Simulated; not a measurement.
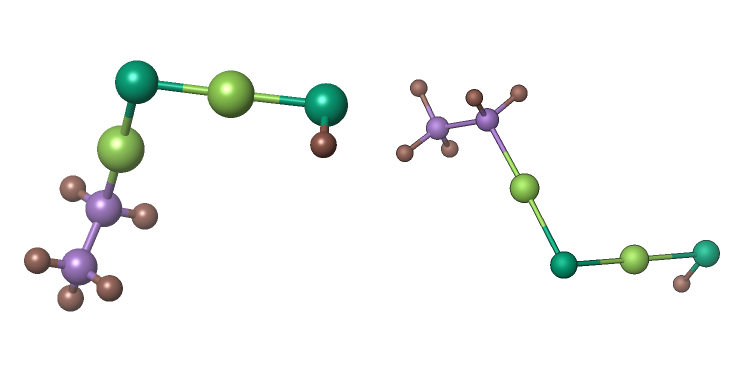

The same structure drawn twice, from different directions. Colours: zinc green, carbon purple, sulfur teal, hydrogen brown.

Computed geometry: PBE0-D4/def2-TZVP optimisation.

Give the formula.

C₂H₆S₂Zn₂, 12 atoms: 2 carbon, 6 hydrogen, 2 sulfur and 2 zinc.

Count the bonded pairs by element.

5 C–H, 3 S–Zn, 1 C–Zn, 1 C–C, 1 S–H. Sticks follow a distance rule.

Give the symmetry (Schoenflies symbol).

C1.

Timing: the PBE0-D4/def2-TZVP relaxation behind this took 27 s of wall time on one NVIDIA H100 GPU, with 4 threads of AMD EPYC 7R13. Shared host and GPU; development build.
